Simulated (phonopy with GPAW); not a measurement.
# Atomic motion in the optical modes of MgI₂

A single layer of MgI₂ with a hexagonal cell, 3.3 Å from its lowest to its highest nuclei. The arrows show how the atoms move in two of the vibrations at the zone centre; half a period later all arrows turn round. Modes computed with LDA in GPAW and phonopy from the forces in 1 × 1 × 1 supercells with displaced atoms (6 × 6 × 1 k-points for the unit cell).

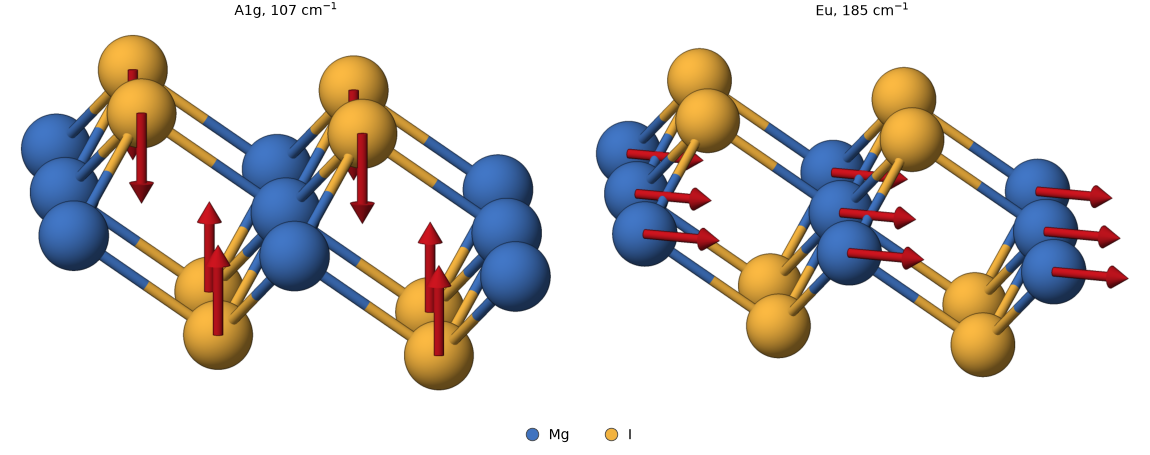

The A1g mode at 107 cm⁻¹: the Mg atom stays at rest and the I atoms move. The Eu mode at 185 cm⁻¹ is twofold, so the motion can also point elsewhere; in it Mg has 91 % of the kinetic energy.

Measured cost: 2.3 min on 2 MPI ranks of Arm Neoverse V1, shared host (GPAW, forces on displaced supercells, LDA, MgI2, 3 atoms, k-mesh 6×6×1, supercell 1×1×1).
